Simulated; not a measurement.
# Sr3Re: one candidate structure, part 3 of 3

Aim: relax Sr3Re from this start, Ni3Sn (D0_19) type (P6_3/mmc, No. 194), and see where it ends.

DFT PBE, scalar-relativistic, plane waves, PAW. Earlier steps stand in the parts before.

### Step 4. Relaxing cell and atoms

Input file input.yaml:

```yaml
crystal:
  lattice:
    - [7.5494673827, 0.0, 0.0]
    - [-3.7747336913, 6.5380305384, 0.0]
    - [0.0, 0.0, 5.391999743]
  atoms:
    - { symbol: Sr, position: [0.8165244801, 0.6330489603, 0.25] }
    - { symbol: Sr, position: [0.1834755199, 0.8165244801, 0.75] }
    - { symbol: Sr, position: [0.3669510397, 0.1834755199, 0.25] }
    - { symbol: Sr, position: [0.1834755199, 0.3669510397, 0.75] }
    - { symbol: Sr, position: [0.8165244801, 0.1834755199, 0.25] }
    - { symbol: Sr, position: [0.6330489603, 0.8165244801, 0.75] }
    - { symbol: Re, position: [0.3333333333, 0.6666666667, 0.25] }
    - { symbol: Re, position: [0.6666666667, 0.3333333333, 0.75] }
basis:
  ecutwfc: 420
kpoints:
  mp_grid: { grid: [6, 6, 8] }
hamiltonian:
  xc: pbe
scf:
  occupations: { method: gaussian, width: 0.1 }
output:
  forces: true
  stress: true
  eigenvalues: true
  write_density: true
  write_potential: true
  elf: true
  volumetric_format: npy
relax:
  adjacent_minimum: "off"
  f_tol: 0.01
  max_steps: 80
  cell: { stress_tol: 0.05 }
```

On the command line:

```
$ dft run input.yaml --threads 1 --pin off --max-ram 2560MiB --backend cpu --events-out ev --progress --plain --runs-dir out
```

Log:

```text
Warning: RAYON_NUM_THREADS=1 ignored (pool sized by the plan → 1); use --threads N
[... 9 set-up lines as earlier in the session ...]
Crystal: 8 atoms, lattice volume = 266.142 Å³
Basis set: ecut = 420 eV, 5191 PW (Γ), exchange–correlation on 108×108×80 points (8 copies of the dense FFT grid, shifted against one another)
Bands: 54, of which v1, the nominal top of the filled ones, is band 45 counted from 1 (44 counted from 0)
[... 1 set-up line as earlier in the session ...]
Space group: P63/mmc (ITA 194), of the structure as read, at distance tolerance 6.4e-5 Å
k-points: 35 of 288
[... 8 set-up lines as earlier in the session ...]
SCF iter   1: F=—  HF=-42993.745337 eV  |F-HF|=—  |Δ(HF+E_count)|=         —  Δρ=3.37e-3  dr2=1.25e-1  ethr=1.77e-3  ⟨swp⟩=10.9  Hψ=9366  notcnv=0
preconditioner: auto → Kerker (q_TF=auto, 2.277 Å⁻¹)  [metal: Δε(μ)=0.001 eV  Ē_g=11.627 eV  σ=0.100 eV  W_gap=0.01  n_scr=56 (ndim 8)  ℏωp=17.9 eV  f_vac=0.000  D(μ)=18.54/eV (n_scr^D=204)]
SCF iter   2: F=—  HF=-42993.745757 eV  |F-HF|=—  |Δ(HF+E_count)|=   4.20e-4  Δρ=2.54e-3  dr2=5.85e-2  ethr=1.39e-4  ⟨swp⟩=1.6  Hψ=2287  notcnv=0
SCF iter   3: F=—  HF=-42993.736322 eV  |F-HF|=—  |Δ(HF+E_count)|=   9.44e-3  Δρ=1.25e-3  dr2=1.52e-2  ethr=6.50e-5  ⟨swp⟩=2.0  Hψ=2221  notcnv=0
SCF iter   4: F=—  HF=-42993.735550 eV  |F-HF|=—  |Δ(HF+E_count)|=   7.72e-4  Δρ=6.71e-4  dr2=3.24e-3  ethr=1.68e-5  ⟨swp⟩=1.1  Hψ=1820  notcnv=0
SCF iter   5: F=—  HF=-42993.735388 eV  |F-HF|=—  |Δ(HF+E_count)|=   1.62e-4  Δρ=8.52e-5  dr2=5.02e-5  ethr=3.60e-6  ⟨swp⟩=2.0  Hψ=2084  notcnv=0
SCF iter   6: F=—  HF=-42993.735208 eV  |F-HF|=—  |Δ(HF+E_count)|=   1.80e-4  Δρ=7.27e-5  dr2=4.42e-5  ethr=5.58e-8  ⟨swp⟩=2.7  Hψ=3103  notcnv=0
SCF iter   7: F=—  HF=-42993.735205 eV  |F-HF|=—  |Δ(HF+E_count)|=   2.84e-6  Δρ=1.75e-5  dr2=1.47e-6  ethr=4.91e-8  ⟨swp⟩=2.0  Hψ=1994  notcnv=0
SCF iter   8: F=—  HF=-42993.735205 eV  |F-HF|=—  |Δ(HF+E_count)|=   2.93e-7  Δρ=7.57e-6  dr2=5.07e-7  ethr=1.63e-9  ⟨swp⟩=2.2  Hψ=3362  notcnv=0
SCF iter   9: F=-42993.735205 eV  HF=-42993.735205 eV  |F-HF|=1.20e-8  |Δ(HF+E_count)|=   2.54e-8  Δρ=1.48e-6  dr2=1.61e-8  ethr=1.11e-10  ⟨swp⟩=16.8  Hψ=14957  notcnv=0
SCF 1 converged in 9 iterations: F = -42993.735205 eV  dr2 = 1.61e-8
relax step   1: F+E_penalty+E_count = -42993.73520502 eV  Δ(F+E_penalty+E_count) = +0.000e0 eV  max|allowed force component| = 1.546e-2 eV/Å  Δτ_max = 0.0000 Å  P = -0.098 GPa  Ω = 266.142 Å³  (9 SCF iters, dr2 threshold 1.00e-7 eV, accepted)
Crystal: 8 atoms, lattice volume = 265.260 Å³
Basis set: ecut = 420 eV, 5177 PW (Γ), exchange–correlation on 108×108×80 points (8 copies of the dense FFT grid, shifted against one another)
[... 2 set-up lines as earlier in the session ...]
iter 1 solved again at ethr=4.66e-6 eV; its pass at ethr=3.10e-3 eV (dr2=4.20e-3 eV) is discarded
SCF iter   1: F=—  HF=-42993.736344 eV  |F-HF|=—  |Δ(HF+E_count)|=         —  Δρ=6.39e-4  dr2=4.78e-3  ethr=4.66e-6  ⟨swp⟩=3.0  Hψ=8705  notcnv=0
preconditioner: auto → Kerker (q_TF=auto, 2.279 Å⁻¹)  [metal: Δε(μ)=0.003 eV  Ē_g=11.629 eV  σ=0.100 eV  W_gap=0.02  n_scr=56 (ndim 8)  ℏωp=18.0 eV  f_vac=0.000  D(μ)=18.74/eV (n_scr^D=204)]
SCF iter   2: F=—  HF=-42993.736041 eV  |F-HF|=—  |Δ(HF+E_count)|=   3.02e-4  Δρ=2.20e-4  dr2=7.14e-4  ethr=4.66e-6  ⟨swp⟩=1.2  Hψ=1899  notcnv=0
SCF iter   3: F=—  HF=-42993.735939 eV  |F-HF|=—  |Δ(HF+E_count)|=   1.02e-4  Δρ=7.56e-5  dr2=8.50e-5  ethr=7.93e-7  ⟨swp⟩=1.7  Hψ=2031  notcnv=0
SCF iter   4: F=—  HF=-42993.735737 eV  |F-HF|=—  |Δ(HF+E_count)|=   2.02e-4  Δρ=4.19e-5  dr2=1.31e-5  ethr=9.44e-8  ⟨swp⟩=2.0  Hψ=2896  notcnv=0
SCF iter   5: F=—  HF=-42993.735737 eV  |F-HF|=—  |Δ(HF+E_count)|=   6.79e-7  Δρ=1.20e-5  dr2=1.05e-6  ethr=1.45e-8  ⟨swp⟩=1.9  Hψ=2010  notcnv=0
SCF iter   6: F=-42993.735736 eV  HF=-42993.735737 eV  |F-HF|=2.62e-8  |Δ(HF+E_count)|=   5.56e-8  Δρ=2.56e-6  dr2=3.18e-8  ethr=1.32e-10  ⟨swp⟩=11.4  Hψ=15213  notcnv=0
SCF 2 converged in 6 iterations: F = -42993.735736 eV  dr2 = 3.18e-8
relax step   2: F+E_penalty+E_count = -42993.73573649 eV  Δ(F+E_penalty+E_count) = -5.315e-4 eV  max|allowed force component| = 2.504e-2 eV/Å  Δτ_max = 0.0039 Å  P = -0.015 GPa  Ω = 265.260 Å³  energy of the carried Pulay correction = +8.778e-5 eV  (6 SCF iters, dr2 threshold 1.19e-7 eV, accepted)
Crystal: 8 atoms, lattice volume = 265.147 Å³
iter 1 solved again at ethr=2.25e-6 eV; its pass at ethr=3.10e-3 eV (dr2=2.02e-3 eV) is discarded
SCF iter   1: F=—  HF=-42993.736455 eV  |F-HF|=—  |Δ(HF+E_count)|=         —  Δρ=4.05e-4  dr2=2.20e-3  ethr=2.25e-6  ⟨swp⟩=3.0  Hψ=9177  notcnv=0
preconditioner: auto → Kerker (q_TF=auto, 2.279 Å⁻¹)  [metal: Δε(μ)=0.002 eV  Ē_g=11.631 eV  σ=0.100 eV  W_gap=0.01  n_scr=56 (ndim 8)  ℏωp=18.0 eV  f_vac=0.000  D(μ)=18.68/eV (n_scr^D=204)]
SCF iter   2: F=—  HF=-42993.736309 eV  |F-HF|=—  |Δ(HF+E_count)|=   1.46e-4  Δρ=1.67e-4  dr2=5.03e-4  ethr=2.25e-6  ⟨swp⟩=1.0  Hψ=1890  notcnv=0
SCF iter   3: F=—  HF=-42993.736244 eV  |F-HF|=—  |Δ(HF+E_count)|=   6.47e-5  Δρ=4.04e-5  dr2=3.14e-5  ethr=5.59e-7  ⟨swp⟩=1.2  Hψ=1924  notcnv=0
SCF iter   4: F=—  HF=-42993.736025 eV  |F-HF|=—  |Δ(HF+E_count)|=   2.19e-4  Δρ=1.77e-5  dr2=2.11e-6  ethr=3.49e-8  ⟨swp⟩=2.1  Hψ=2380  notcnv=0
SCF iter   5: F=—  HF=-42993.736025 eV  |F-HF|=—  |Δ(HF+E_count)|=   8.57e-8  Δρ=4.46e-6  dr2=8.59e-8  ethr=2.35e-9  ⟨swp⟩=2.0  Hψ=2289  notcnv=0
SCF iter   6: F=-42993.736025 eV  HF=-42993.736025 eV  |F-HF|=1.55e-9  |Δ(HF+E_count)|=   6.33e-9  Δρ=1.58e-6  dr2=4.37e-9  ethr=4.36e-11  ⟨swp⟩=12.3  Hψ=13622  notcnv=0
SCF 3 converged in 6 iterations: F = -42993.736025 eV  dr2 = 4.37e-9
relax step   3: F+E_penalty+E_count = -42993.73602540 eV  Δ(F+E_penalty+E_count) = -2.889e-4 eV  max|allowed force component| = 5.777e-4 eV/Å  Δτ_max = 0.0035 Å  P = +0.018 GPa  Ω = 265.147 Å³  energy of the carried Pulay correction = +9.904e-5 eV  (6 SCF iters, dr2 threshold 3.92e-8 eV, accepted)
Basis set: ecut = 420 eV, 5177 PW (Γ), exchange–correlation on 108×108×72 points (8 copies of the dense FFT grid, shifted against one another)
[... 1 set-up line as earlier in the session ...]
iter 1 solved again at ethr=8.48e-6 eV; its pass at ethr=3.10e-3 eV (dr2=7.63e-3 eV) is discarded
SCF iter   1: F=—  HF=-42993.735942 eV  |F-HF|=—  |Δ(HF+E_count)|=         —  Δρ=7.42e-6  dr2=7.67e-8  ethr=8.48e-6  ⟨swp⟩=3.0  Hψ=14120  notcnv=0
eigensolver tolerance schedule: the retry pair's looser diagonalisation over-reported the residual by 99461.77 of it (diagonalisation noise at an unbounded share of the residual, at the tolerance the schedule requests for it); recorded, not acted on — ethr = c·dr2/N_el stays at c = 1.0e-1
preconditioner: auto → Kerker (q_TF=auto, 2.279 Å⁻¹)  [metal: Δε(μ)=0.002 eV  Ē_g=11.631 eV  σ=0.100 eV  W_gap=0.01  n_scr=56 (ndim 8)  ℏωp=18.0 eV  f_vac=0.000  D(μ)=18.69/eV (n_scr^D=204)]
SCF iter   2: F=—  HF=-42993.735934 eV  |F-HF|=—  |Δ(HF+E_count)|=   8.25e-6  Δρ=3.74e-6  dr2=1.44e-8  ethr=8.52e-11  ⟨swp⟩=4.5  Hψ=5737  notcnv=0
SCF iter   3: F=—  HF=-42993.735934 eV  |F-HF|=—  |Δ(HF+E_count)|=   1.72e-9  Δρ=2.45e-6  dr2=4.74e-9  ethr=1.60e-11  ⟨swp⟩=1.0  Hψ=1891  notcnv=0
SCF iter   4: F=—  HF=-42993.735934 eV  |F-HF|=—  |Δ(HF+E_count)|=   1.58e-9  Δρ=2.28e-7  dr2=1.39e-10  ethr=5.27e-12  ⟨swp⟩=3.0  Hψ=3710  notcnv=0
iter 5 did not close the SCF: its close was put off for the readings that it lacked (scf_convergence_deferred on its scf_iter line)
SCF iter   5: F=-42993.735934 eV  HF=-42993.735934 eV  |F-HF|=7.28e-12  |Δ(HF+E_count)|=  1.46e-11  Δρ=1.42e-7  dr2=3.61e-11  ethr=1.00e-12  ⟨swp⟩=1.0  Hψ=1890  notcnv=0
iter 6 did not close the SCF: its close was put off for the readings that it lacked (scf_convergence_deferred on its scf_iter line)
SCF iter   6: F=-42993.735934 eV  HF=-42993.735934 eV  |F-HF|=7.28e-12  |Δ(HF+E_count)|=  1.46e-11  Δρ=4.02e-8  dr2=4.51e-12  ethr=1.00e-12  ⟨swp⟩=1.0  Hψ=1890  notcnv=0
iter 7 did not close the SCF: its close was put off for the readings that it lacked (scf_convergence_deferred on its scf_iter line)
SCF iter   7: F=-42993.735934 eV  HF=-42993.735934 eV  |F-HF|=7.28e-12  |Δ(HF+E_count)|=  7.28e-12  Δρ=1.24e-8  dr2=4.86e-13  ethr=1.00e-12  ⟨swp⟩=1.0  Hψ=1890  notcnv=0
iter 8 did not close the SCF: its close was put off for the readings that it lacked (scf_convergence_deferred on its scf_iter line)
SCF iter   8: F=-42993.735934 eV  HF=-42993.735934 eV  |F-HF|=1.46e-11  |Δ(HF+E_count)|=  7.28e-12  Δρ=2.09e-9  dr2=1.49e-14  ethr=1.00e-12  ⟨swp⟩=1.0  Hψ=1890  notcnv=0
SCF iter   9: F=-42993.735934 eV  HF=-42993.735934 eV  |F-HF|=1.46e-11  |Δ(HF+E_count)|=  7.28e-12  Δρ=7.47e-10  dr2=1.46e-15  ethr=1.00e-12  ⟨swp⟩=5.3  Hψ=6989  notcnv=0
SCF 4 converged in 9 iterations: F = -42993.735934 eV  dr2 = 1.46e-15
relax step   4: F+E_penalty+E_count = -42993.73593394 eV  Δ(F+E_penalty+E_count) = +9.146e-5 eV  max|allowed force component| = 5.878e-4 eV/Å  Δτ_max = 0.0000 Å  P = +0.018 GPa  Ω = 265.147 Å³  stress off target by 2.88e-2 GPa  SCF on the basis re-selected at this cell (its energy is not comparable with the rows above)  (9 SCF iters)
basis re-selected at this cell: Δ(F+E_penalty+E_count) = +9.146e-5 eV, ΔP = +0.000 GPa vs the last step (what re-selecting the basis moved, of the pressure what is left beyond the Pulay correction that the steps carried, after the strain that the cell walked since its last selection, with what the two solves' SCF thresholds leave and, on support functions, any second-order correction that the steps lacked; it is no measure of the basis error at this ecutwfc). The dense FFT grid was sized anew with the basis: this SCF ran on 54×54×36 points, the steps before it on 54×54×40, so part of this shift can come from that change (see relax.cell in the input reference). This SCF's stress stands 2.88e-2 GPa from its target on what of the cell is left free (relax.cell.stress_tol is 5.00e-2 GPa) and its largest allowed force component is 5.88e-4 eV/Å (relax.f_tol is 1.00e-2 eV/Å): within both
SCF converged after 9 iterations
Free energy (F): -42993.735934 eV
Harris-Foulkes:  -42993.735934 eV  (|F-HF|=1.46e-11)
Internal energy: -42993.642492 eV  (E = F + TS)
E sigma→0 (E₀):  -42993.689213 eV
Entropy (-TS):   -0.093442 eV (-11.680 meV/atom)
Fermi energy:    8.824608 eV
--- Per-component energies (eV) ---
  E_band       = -1081.577207
  E_kinetic    = 2538.003057
  E_local      = -7165.324440  (includes V_loc(G=0)·N_el)
  E_nonlocal   = 1326.147527
  E_hartree    = 2158.306186
  E_xc         = -1835.070677
  E_vxc        = -1564.238934  (∫ρ·V_xc dr)
  E_paw        = -33488.849172  (= ΣΔE_a)
  E_vpaw       = -532.776625  (= ΣTr[D̂ρ^β])
  E_aug_tail   = -0.000163  (compensation charges beyond the density's cutoff)
  E_ewald      = -6526.854810
  E_smearing   = -0.093442  (= −TS)
  E_closure    = 0.000000  (closes the sum)
  Σ components = -42993.735934   (vs F -42993.735934, Δ=0.00e0)
--- Forces (eV/Å), atoms counted from 1 ---
  atom   1  Sr     0.00000000     0.00058783     0.00000000
  atom   2  Sr    -0.00050908     0.00029392    -0.00000000
  atom   3  Sr    -0.00050908    -0.00029392    -0.00000000
  atom   4  Sr    -0.00000000    -0.00058783    -0.00000000
  atom   5  Sr     0.00050908    -0.00029392     0.00000000
  atom   6  Sr     0.00050908     0.00029392     0.00000000
  atom   7  Re     0.00000000     0.00000000    -0.00000000
  atom   8  Re    -0.00000000    -0.00000000     0.00000000
  max |Σ_I F_I| component: 1.16e-17 eV/Å
--- Stress (GPa, compression-positive) ---
        0.028830       0.000000      -0.000000
        0.000000       0.028830      -0.000000
       -0.000000      -0.000000      -0.002629
  P = ⅓ Tr σ = 0.0183 GPa (0.183 kbar)
--- Band table (eV; the first three rows and the last of 35) ---
  k-point 0: bands = ["-69.8624", "-69.8624", "-31.7693", "-31.7693", "-31.7691", "-31.7691", "-31.7122", "-31.7120", "-26.5360", "-26.4512", "-26.4473", "-26.4473", "-26.4065", "-26.4065", "-9.0950", "-8.9013", "-8.8366", "-8.6980", "-8.6980", "-8.6748", "-8.6748", "-8.6120", "-8.6120", "-8.4683", "-8.3632", "-8.3632", "-8.3246", "-8.3246", "-8.3045", "-8.2495", "-8.2495", "-8.1651", "4.5276", "6.4147", "7.6053", "7.7010", "7.8020", "7.8020", "7.9453", "7.9453", "8.1257", "8.1257", "8.6563", "8.8711", "8.8711", "9.0200", "9.2274", "9.2274", "9.8227", "9.8227", "10.7923", "10.8946", "11.2670", "11.2867"]
  k-point 1: bands = ["-69.8624", "-69.8624", "-31.7693", "-31.7693", "-31.7691", "-31.7691", "-31.7123", "-31.7122", "-26.5326", "-26.4543", "-26.4457", "-26.4457", "-26.4081", "-26.4081", "-9.0894", "-8.9352", "-8.7920", "-8.7449", "-8.7449", "-8.6940", "-8.6940", "-8.5516", "-8.5516", "-8.4571", "-8.3627", "-8.3627", "-8.3261", "-8.3248", "-8.3248", "-8.2436", "-8.2436", "-8.1770", "4.6475", "6.4007", "7.5691", "7.6573", "7.6573", "7.7478", "7.9627", "7.9627", "8.3567", "8.3567", "8.4861", "8.7632", "8.7632", "9.1844", "9.3839", "9.3839", "9.8158", "9.8158", "10.4803", "10.8710", "11.1906", "11.1906"]
  k-point 2: bands = ["-69.8624", "-69.8624", "-31.7692", "-31.7692", "-31.7690", "-31.7690", "-31.7125", "-31.7123", "-26.5230", "-26.4631", "-26.4414", "-26.4414", "-26.4126", "-26.4126", "-9.0744", "-8.9765", "-8.7968", "-8.7968", "-8.7390", "-8.7390", "-8.7194", "-8.4629", "-8.4629", "-8.4252", "-8.3847", "-8.3618", "-8.3618", "-8.3235", "-8.3235", "-8.2363", "-8.2363", "-8.2109", "4.9879", "6.3694", "7.4701", "7.5388", "7.5388", "7.7849", "7.9604", "7.9604", "8.2219", "8.6426", "8.6426", "8.6658", "8.6658", "9.5010", "9.6979", "9.6979", "9.8641", "9.8641", "9.9032", "10.9728", "11.0249", "11.0249"]
  k-point 34: bands = ["-69.8624", "-69.8624", "-31.7690", "-31.7690", "-31.7690", "-31.7690", "-31.7127", "-31.7127", "-26.4866", "-26.4866", "-26.4329", "-26.4329", "-26.4271", "-26.4271", "-8.9230", "-8.9230", "-8.8063", "-8.8063", "-8.7078", "-8.7078", "-8.6272", "-8.6272", "-8.5299", "-8.5299", "-8.5105", "-8.5105", "-8.2978", "-8.2978", "-8.2428", "-8.2428", "-8.1986", "-8.1986", "6.4351", "6.4351", "7.6970", "7.6970", "7.7468", "7.7468", "8.2090", "8.2090", "8.4301", "8.4301", "8.5140", "8.5140", "8.8134", "8.8134", "9.2003", "9.2003", "9.8020", "9.8020", "10.0105", "10.0105", "10.8611", "10.8611"]
--- Relaxed structure (3 steps of the walk, 3 accepted, 1 SCFs on fresh bases) ---
  F+E_penalty+E_count = -42993.73593394 eV   max|allowed force component| = 5.878e-4 eV/Å   (the final SCF, on the basis selected at the relaxed cell)
  cell:  # Å, volume = 265.1469 Å³
    - [7.549869636210552, -2.8868967960402123e-11, 0.0]
    - [-3.7749348180802746, 6.5383789002335515, 0.0]
    - [0.0, 0.0, 5.37127133176786]
  atoms:
    - { symbol: Sr, position: [0.81655363294506, 0.63310726589012, 0.25] }
    - { symbol: Sr, position: [0.18344636705493986, 0.8165536329450599, 0.7500000000000001] }
    - { symbol: Sr, position: [0.3668927341098797, 0.18344636705493989, 0.25] }
    - { symbol: Sr, position: [0.1834463670549399, 0.3668927341098797, 0.7500000000000001] }
    - { symbol: Sr, position: [0.8165536329450602, 0.18344636705493989, 0.25] }
    - { symbol: Sr, position: [0.6331072658901201, 0.8165536329450598, 0.7500000000000001] }
    - { symbol: Re, position: [0.3333333333333333, 0.6666666666666666, 0.25] }
    - { symbol: Re, position: [0.6666666666666667, 0.33333333333333326, 0.7500000000000001] }
```

Run time: 2.9 min. Hardware: 1 thread of Intel Xeon Platinum 8259CL at 2.50GHz (Skylake/Cascade Lake), shared host; peak memory 0.77 GiB.

Step by step:

```csv
step,energy from step 1 (eV/cell),largest force component (eV/Å),pressure (GPa),volume (Å³)
1,0.0000,0.0155,-0.10,266.14
2,-0.0005,0.0250,-0.02,265.26
3,-0.0008,0.0006,0.02,265.15
4,-0.0007,0.0006,0.02,265.15
```

Step 1 is the start. Step 4 repeats the geometry before it on a plane-wave basis chosen anew for that cell, so its energy need not be comparable with the rows above.

|  | before | after | change |
| --- | --- | --- | --- |
| a (Å) | 7.549 | 7.550 | 0.0 % |
| b (Å) | 7.549 | 7.550 | 0.0 % |
| c (Å) | 5.392 | 5.371 | -0.4 % |
| volume (Å³/atom) | 33.27 | 33.14 | -0.4 % |
| shortest distance (Å) | 3.333 | 3.325 | -0.2 % |
| space group (0.01 Å) | P6_3/mmc | P6_3/mmc | same |

Forces and stress were held to the start's 24 operations: a distortion of lower symmetry was not tested.

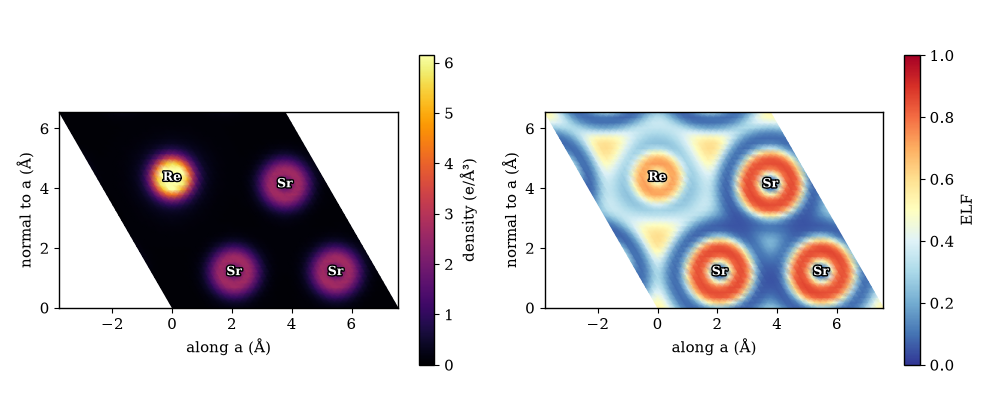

Density (left) and ELF (right) in a lattice plane of the grid's cell (edges 7.55 and 7.55 Å, at 0.250 of the third edge), which holds Sr and Re. Only atoms in the plane are labelled; the density scale stops at 6.15 e/Å³. Both are smooth fields of the valence electrons: close to the nuclei they are not physical.

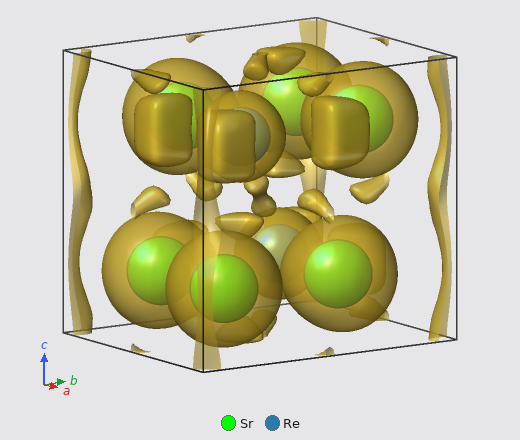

Surface of ELF = 0.47, drawn in one cell.

Maxima of ELF outside the ion cores: 0.61 between the atoms, 2.0 Å from Re; 0.53 beside Re, off the lines to its neighbours, 1.6 Å from Re.

### Step 5. Changed: basis.precision f64, eigensolver.kind davidson

Input file input.yaml:

```yaml
crystal:
  lattice:
    - [7.5498696362, 0.0, 0.0]
    - [-3.7749348181, 6.5383789002, 0.0]
    - [0.0, 0.0, 5.3712713318]
  atoms:
    - { symbol: Sr, position: [0.8165536329, 0.6331072659, 0.25] }
    - { symbol: Sr, position: [0.1834463671, 0.8165536329, 0.75] }
    - { symbol: Sr, position: [0.3668927341, 0.1834463671, 0.25] }
    - { symbol: Sr, position: [0.1834463671, 0.3668927341, 0.75] }
    - { symbol: Sr, position: [0.8165536329, 0.1834463671, 0.25] }
    - { symbol: Sr, position: [0.6331072659, 0.8165536329, 0.75] }
    - { symbol: Re, position: [0.3333333333, 0.6666666667, 0.25] }
    - { symbol: Re, position: [0.6666666667, 0.3333333333, 0.75] }
basis:
  ecutwfc: 420
  precision: f64
kpoints:
  mp_grid: { grid: [6, 6, 8] }
hamiltonian:
  xc: pbe
scf:
  occupations: { method: gaussian, width: 0.1 }
  eigensolver: { kind: davidson }
output:
  forces: true
  eigenvalues: true
  stress: true
```

On the command line:

```
$ dft run input.yaml --threads 1 --pin off --max-ram 2560MiB --backend cpu --events-out ev --progress --plain --runs-dir out
```

Log (excerpt; [...] marks lines left out):

```text
Warning: RAYON_NUM_THREADS=1 ignored (pool sized by the plan → 1); use --threads N
[...]
[... 4 set-up lines as earlier in the session ...]
[...]
Crystal: 8 atoms, lattice volume = 265.147 Å³
[...]
  atom   5  Sr     0.00052513    -0.00030319     0.00000000
  atom   6  Sr     0.00052513     0.00030319     0.00000000
  atom   7  Re    -0.00000000     0.00000000     0.00000000
  atom   8  Re    -0.00000000     0.00000000     0.00000000
[...]
--- Stress (GPa, compression-positive) ---
        0.028870       0.000000       0.000000
        0.000000       0.028870       0.000000
        0.000000       0.000000      -0.002631
  P = ⅓ Tr σ = 0.0184 GPa (0.184 kbar)
--- Band table (eV; the first three rows and the last of 35) ---
[...]
```

Run time: 54 s. Hardware: 1 thread of Intel Xeon Platinum 8259CL at 2.50GHz (Skylake/Cascade Lake), shared host; peak memory 0.68 GiB.

```csv
run,ending,energy change,pressure (GPa),gap (eV),force (eV/Å),cycles,time
step 4,converged,0,0.0,0.00,0.00,-,2.9 min
variant,converged,0.0 meV/atom,0.0,0.00,0.00,7,54 s
```

The changed arithmetic precision and solver doesn't alter the result here (within 0.5 meV/atom).

### Step 6. Results

The summary covers parts 1 to 3. Changes of volume or cell count from the first structure of part 1.

Formation energies count from the elements, computed with the same settings in runs not shown here.

| quantity | value |
| --- | --- |
| cell | a = 7.550 Å, b = 7.550 Å, c = 5.371 Å, α = 90.00°, β = 90.00°, γ = 120.00° |
| space group | P6_3/mmc (No. 194) |
| volume | 33.14 Å³/atom |
| gap on the mesh | none (metal) |
| formation energy from the elements | +0.974 eV/atom |

What this shows: The space group stayed P6_3/mmc, and from the first guess the volume went from 28.43 to 33.14 Å³/atom. The formation energy of +0.97 eV/atom is positive, so the elements lie lower than this structure; another structure of the compound can lie lower. The runs treat Re without spin-orbit coupling.
